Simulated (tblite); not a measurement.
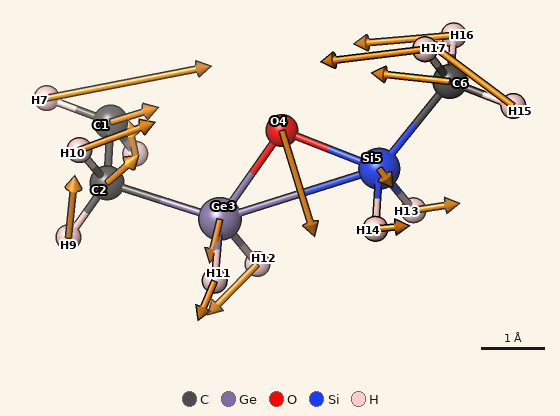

A relaxation of C₃H₁₁GeOSi (multiplicity 2). The starting structure is drawn; orange arrows show the displacements, at their true length. The two geometries are superimposed by the best rigid fit.

The picture is a ball-and-stick view, seen at a tilt.

Computed with GFN2-xTB geometry optimisation, gas phase in tblite 0.8.0. 

Describe the change and its energy.

Over 176 geometry steps the energy falls by 1.060 eV. The largest move after the best rigid fit is that of an H atom, 2.75 Å. Largest moves by element: H 2.75 Å, O 1.85 Å, C 1.34 Å, Ge 0.75 Å, Si 0.41 Å. Some distances before and after: Ge–Si 2.783 → 3.265 Å, C–Ge 1.952 → 2.082 Å, O–Si 1.709 → 1.625 Å, C–C 1.514 → 1.437 Å. Among the angles between lasting bonds that change: Ge–O–Si 105.9° → 151.4°, C–C–H 109.9° → 120.7°, O–Ge–H 110.1° → 100.1°. Among other motions, groups turn about Ge–O by about 125°, O–Si by about 125°.

Timing: the GFN2-xTB geometry optimisation behind this (17 atoms in its input) took 1.1 s of wall time on one thread of Arm Neoverse V2, with a peak memory of 0.18 GiB. The host was shared with other jobs.
